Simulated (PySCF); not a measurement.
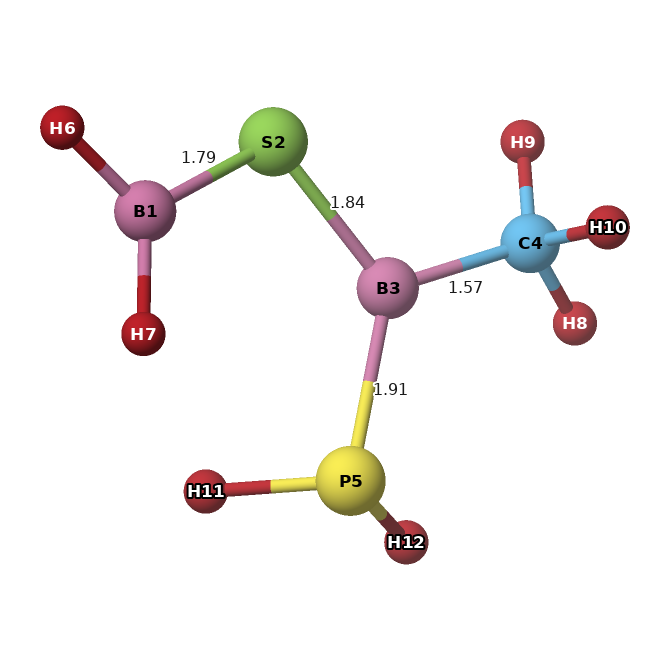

The numbers beside the sticks are distances in Å. Sticks don't show bond order. Computed geometry: PBE0-D3(BJ)/def2-SVP optimisation. No frequency run is at hand to confirm it as a minimum.

Assign a bond order to each marked bond.

Answer. B1–S2 single; S2–B3 single; B3–C4 single; B3–P5 single.

Give the structure as SMILES.

Answer. BSB(C)P

The PBE0-D3(BJ)/def2-SVP geometry optimisation behind this (12 atoms in its input) took 25 s of wall time on one thread of Arm Neoverse V2, with a peak memory of 0.47 GiB. The host was shared with other jobs, which can slow a run.
